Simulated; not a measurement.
## Run report: C58H42Si2, single-point calculation

The run: single-point calculation of C58H42Si2. Method and program: RKS revPBE-d3bjatm/pcseg-2.

The geometry comes from this level: PBE-D4/def2-SVP.

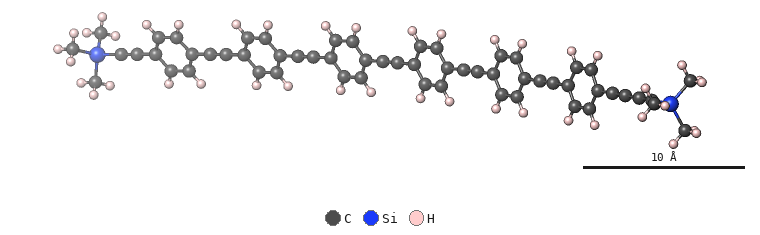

*The input geometry (ball-and-stick view, seen at a tilt).*

**Input file**
```yaml
crystal:
  periodic: [false, false, false]
  atoms:
    - {symbol: C, position_ang: [-25.146099, 0.637413, 3.793672]}
    - {symbol: Si, position_ang: [-24.867940, 0.665506, 1.924122]}
    - {symbol: C, position_ang: [-25.496450, 2.285896, 1.181447]}
    - {symbol: C, position_ang: [-25.707637, -0.815632, 1.103506]}
    - {symbol: C, position_ang: [-23.049148, 0.550147, 1.608775]}
    - {symbol: C, position_ang: [-21.824741, 0.474153, 1.404016]}
    - {symbol: C, position_ang: [-20.485210, 0.392178, 1.183477]}
    - {symbol: C, position_ang: [-19.262975, 0.318409, 0.986921]}
    - {symbol: C, position_ang: [-17.865148, 0.237475, 0.770806]}
    - {symbol: C, position_ang: [-17.086577, 1.416065, 0.599912]}
    - {symbol: C, position_ang: [-15.711523, 1.337085, 0.397524]}
    - {symbol: C, position_ang: [-15.051676, 0.077667, 0.358100]}
    - {symbol: C, position_ang: [-13.648260, 0.000111, 0.165792]}
    - {symbol: C, position_ang: [-12.425520, -0.063346, 0.009921]}
    - {symbol: C, position_ang: [-11.017934, -0.130552, -0.153996]}
    - {symbol: C, position_ang: [-10.333437, -1.375000, -0.081912]}
    - {symbol: C, position_ang: [-8.949765, -1.437008, -0.223287]}
    - {symbol: C, position_ang: [-8.186775, -0.257830, -0.446371]}
    - {symbol: C, position_ang: [-6.774883, -0.316483, -0.572220]}
    - {symbol: C, position_ang: [-5.544888, -0.359207, -0.665745]}
    - {symbol: C, position_ang: [-4.129433, -0.398950, -0.754949]}
    - {symbol: C, position_ang: [-3.414521, -1.599042, -0.490314]}
    - {symbol: C, position_ang: [-2.024045, -1.630016, -0.554358]}
    - {symbol: C, position_ang: [-1.284043, -0.463383, -0.890111]}
    - {symbol: C, position_ang: [0.133824, -0.487440, -0.936030]}
    - {symbol: C, position_ang: [1.367813, -0.497944, -0.960216]}
    - {symbol: C, position_ang: [2.786569, -0.498219, -0.970930]}
    - {symbol: C, position_ang: [3.510500, 0.634051, -1.435242]}
    - {symbol: C, position_ang: [4.902516, 0.642848, -1.428437]}
    - {symbol: C, position_ang: [5.636169, -0.478504, -0.952850]}
    - {symbol: C, position_ang: [7.054540, -0.459136, -0.926118]}
    - {symbol: C, position_ang: [8.288006, -0.431760, -0.890882]}
    - {symbol: C, position_ang: [9.705245, -0.389959, -0.838382]}
    - {symbol: C, position_ang: [10.443482, -1.433000, -0.214703]}
    - {symbol: C, position_ang: [11.833329, -1.382351, -0.148758]}
    - {symbol: C, position_ang: [12.549784, -0.287832, -0.706010]}
    - {symbol: C, position_ang: [13.965481, -0.229273, -0.629076]}
    - {symbol: C, position_ang: [15.195956, -0.170757, -0.555497]}
    - {symbol: C, position_ang: [16.610705, -0.096671, -0.465106]}
    - {symbol: C, position_ang: [17.321413, 0.981357, -1.060936]}
    - {symbol: C, position_ang: [18.709225, 1.058336, -0.966206]}
    - {symbol: C, position_ang: [19.446822, 0.062003, -0.271738]}
    - {symbol: C, position_ang: [20.864501, 0.144935, -0.170648]}
    - {symbol: C, position_ang: [22.095582, 0.220381, -0.081027]}
    - {symbol: Si, position_ang: [23.935607, 0.337796, 0.056192]}
    - {symbol: C, position_ang: [24.705856, -0.962871, -1.079744]}
    - {symbol: C, position_ang: [24.422470, 0.014758, 1.854277]}
    - {symbol: C, position_ang: [24.463224, 2.074288, -0.472515]}
    - {symbol: C, position_ang: [18.737565, -1.016780, 0.321657]}
    - {symbol: C, position_ang: [17.349737, -1.095153, 0.226845]}
    - {symbol: C, position_ang: [11.811888, 0.751379, -1.336490]}
    - {symbol: C, position_ang: [10.422028, 0.702164, -1.400027]}
    - {symbol: C, position_ang: [4.912319, -1.613483, -0.495193]}
    - {symbol: C, position_ang: [3.520150, -1.623909, -0.505942]}
    - {symbol: C, position_ang: [-1.999760, 0.733647, -1.166780]}
    - {symbol: C, position_ang: [-3.389797, 0.765733, -1.098520]}
    - {symbol: C, position_ang: [-8.872613, 0.985342, -0.528985]}
    - {symbol: C, position_ang: [-10.255752, 1.047805, -0.384371]}
    - {symbol: C, position_ang: [-15.831231, -1.100364, 0.524037]}
    - {symbol: C, position_ang: [-17.206648, -1.022970, 0.725370]}
    - {symbol: H, position_ang: [-24.755762, -0.299466, 4.239773]}
    - {symbol: H, position_ang: [-26.229716, 0.704897, 4.024501]}
    - {symbol: H, position_ang: [-24.634794, 1.489879, 4.284577]}
    - {symbol: H, position_ang: [-24.988370, 3.157376, 1.641377]}
    - {symbol: H, position_ang: [-26.587909, 2.392370, 1.352857]}
    - {symbol: H, position_ang: [-25.313814, 2.319954, 0.088468]}
    - {symbol: H, position_ang: [-25.323921, -1.769831, 1.517534]}
    - {symbol: H, position_ang: [-25.527681, -0.819435, 0.009563]}
    - {symbol: H, position_ang: [-26.804013, -0.781591, 1.273230]}
    - {symbol: H, position_ang: [-17.585999, 2.395621, 0.632481]}
    - {symbol: H, position_ang: [-15.118687, 2.254813, 0.269419]}
    - {symbol: H, position_ang: [-10.912915, -2.293302, 0.092995]}
    - {symbol: H, position_ang: [-8.430519, -2.404561, -0.160526]}
    - {symbol: H, position_ang: [-3.976179, -2.506710, -0.226519]}
    - {symbol: H, position_ang: [-1.481432, -2.562317, -0.341558]}
    - {symbol: H, position_ang: [2.953744, 1.509334, -1.799776]}
    - {symbol: H, position_ang: [5.451707, 1.525119, -1.787540]}
    - {symbol: H, position_ang: [9.900084, -2.283440, 0.222207]}
    - {symbol: H, position_ang: [12.393372, -2.192749, 0.340177]}
    - {symbol: H, position_ang: [16.760024, 1.759418, -1.600042]}
    - {symbol: H, position_ang: [19.249391, 1.897371, -1.430148]}
    - {symbol: H, position_ang: [24.408292, -0.795770, -2.134648]}
    - {symbol: H, position_ang: [24.383175, -1.983624, -0.791118]}
    - {symbol: H, position_ang: [25.813612, -0.922117, -1.022751]}
    - {symbol: H, position_ang: [25.523934, 0.075760, 1.976774]}
    - {symbol: H, position_ang: [24.095164, -0.993524, 2.179363]}
    - {symbol: H, position_ang: [23.958383, 0.759830, 2.531644]}
    - {symbol: H, position_ang: [23.998909, 2.845002, 0.175445]}
    - {symbol: H, position_ang: [25.565463, 2.185150, -0.404447]}
    - {symbol: H, position_ang: [24.160692, 2.279752, -1.519295]}
    - {symbol: H, position_ang: [19.299687, -1.793779, 0.861483]}
    - {symbol: H, position_ang: [16.810511, -1.934340, 0.691618]}
    - {symbol: H, position_ang: [12.355430, 1.601901, -1.773025]}
    - {symbol: H, position_ang: [9.861813, 1.513615, -1.886973]}
    - {symbol: H, position_ang: [5.468961, -2.487551, -0.127596]}
    - {symbol: H, position_ang: [2.971040, -2.506120, -0.146545]}
    - {symbol: H, position_ang: [-1.438004, 1.641306, -1.430368]}
    - {symbol: H, position_ang: [-3.932268, 1.698895, -1.307877]}
    - {symbol: H, position_ang: [-8.293027, 1.903643, -0.703598]}
    - {symbol: H, position_ang: [-10.774715, 2.015695, -0.444154]}
    - {symbol: H, position_ang: [-15.331917, -2.080128, 0.493147]}
    - {symbol: H, position_ang: [-17.799592, -1.940433, 0.854098]}
basis:
  gaussian: {orbitals: pcseg-2, fitting: {mean_field: def2-universal-jkfit}}
hamiltonian: {xc: {name: revPBE}, dispersion: d3bjatm}
multiplicity: 3
output: {forces: true}
```

Run on 11 CPU threads, shared host.

Run as:
```bash
dft run in.yaml --threads 11 --pin off --events-out ev --progress --plain --max-ram 110592MiB --backend cuda --devices 0, --max-vram 75GiB
```

**What the program printed**
```
Error: YAML parse error: error: line 109 column 1: unknown field `multiplicity`, expected one of crystal, accuracy, basis, kpoints, hamiltonian, magnetization, projection, total_charge, correlation, batch, efield, external_charges, scf, relax, neb, saddle, md, ramp, phonons, dielectric, real_time, elastic, magnetic_configurations, gw, evaluate, workflow, output, checkpoint, execution
   --> <input>:109:1
    |
107 |   gaussian: {orbitals: pcseg-2, fitting: {mean_field: def2-univer…
108 | hamiltonian: {xc: {name: revPBE}, dispersion: d3bjatm}
109 | multiplicity: 3
    | ^ unknown field `multiplicity`, expected one of crystal, accuracy, basis, kpoints, hamiltonian, magnetization, projection, total_charge, correlation, batch, efield, external_charges, scf, relax, neb, saddle, md, ramp, phonons, dielectric, real_time, elastic, magnetic_configurations, gw, evaluate, workflow, output, checkpoint, execution
110 | output: {forces: true}
    |
```

**Outcome**

```tsv
quantity	value
outcome	refused by the program
```

This input holds a deliberate fault: key. The program refused the input: “YAML parse error: error: line 109 column 1: unknown field `multiplicity`, expected one of crystal, accuracy, basis, kpoints, hamiltonian, magnetization, projection, total_charge, correlation, batch, efield, external_charges, scf, relax, neb, saddle, md, ramp, phonons, dielectric, real_time, elastic, …”

Run time: the run behind this (102 atoms in its input) lasted 0.05 s of wall time on one NVIDIA H100 GPU, with 11 threads of AMD EPYC 7R13. The machine was shared, so the time is rough. The program was a development build.
